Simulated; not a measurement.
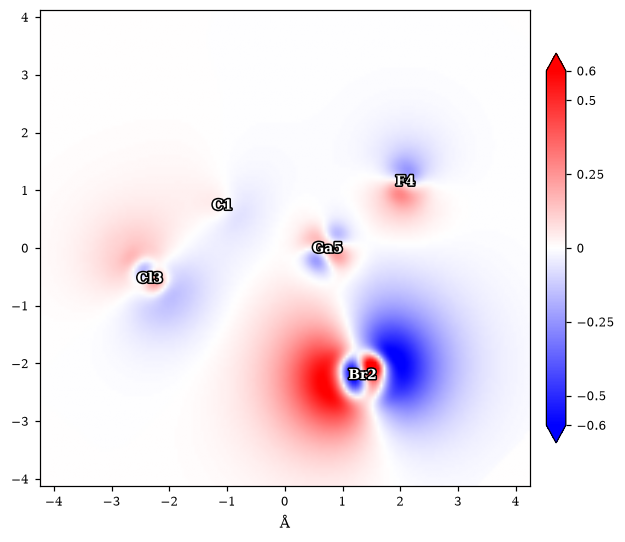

CH2BrClFGa. The HOMO−1 on the plane of atoms Br2, Ga5 and F4 (values in Å⁻³ᐟ²; the overall sign is arbitrary).

Geometry: PBE0-D3(BJ)/pcseg-1.

Theory: isolated molecule in a Gaussian basis; Kohn-Sham density functional theory, functional PBE0.

Input

```
crystal:
  periodic: [false, false, false]
  atoms:
    - {symbol: C, position_ang: [0.214975, -0.302839, -1.183232]}
    - {symbol: Br, position_ang: [0.814722, 3.448417, -0.906858]}
    - {symbol: Cl, position_ang: [1.903209, -0.361225, -1.749662]}
    - {symbol: F, position_ang: [-2.055257, 1.709510, -0.177299]}
    - {symbol: Ga, position_ang: [-0.386387, 1.522203, -0.753259]}
    - {symbol: H, position_ang: [-0.428909, -0.724594, -1.962268]}
    - {symbol: H, position_ang: [0.123541, -0.935530, -0.294008]}
basis:
  gaussian: {orbitals: def2-TZVPD}
hamiltonian: {xc: pbe0}
output: {forces: true, orbitals: {seedname: orbitals}}
```

Launched as:

```sh
dft run input.yaml --threads 2 --pin off --max-ram 4350MiB --events-out events.jsonl --progress --plain --runs-dir runs
```

Question: What is the character of this orbital?

Answer: By Hirshfeld shares it lies mainly on Br2 (about 90 %) and Ga5 (about 5 %); largely a lone pair of Br2. Its energy is −8.82 eV.

Run time: the run behind this (7 atoms in its input) needed 8.4 s on 2 threads of Intel Xeon 6975P-C (Granite Rapids). The host was shared, so the time is rough. The program was a development build.
